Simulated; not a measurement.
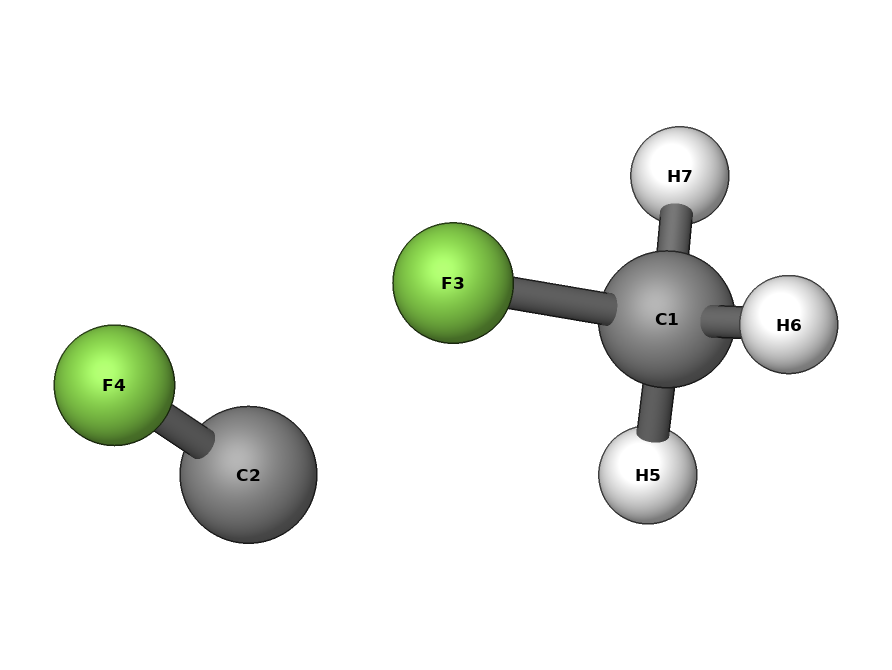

The questions are on Mulliken charges. Charge +1, singlet. The computed structure is the end point of a PBE0-D4/def2-TZVP optimisation. No frequency run is at hand to confirm it as a minimum. Method: RKS PBE0-D4/def2-TZVP.

Give the Mulliken charges atom by atom.

```csv
atom,value (e)
C1,−0.15
C2,0.39
F3,−0.04
F4,0.18
H5,0.20
H6,0.21
H7,0.21
```

Mulliken values depend strongly on the basis set and can even reverse the polarity of a bond.

Time and hardware: the PBE0-D4/def2-TZVP run behind this (7 atoms in its input) took 13 s on 2 threads of Arm Neoverse V1. The host was shared with other jobs. The program was a development build.
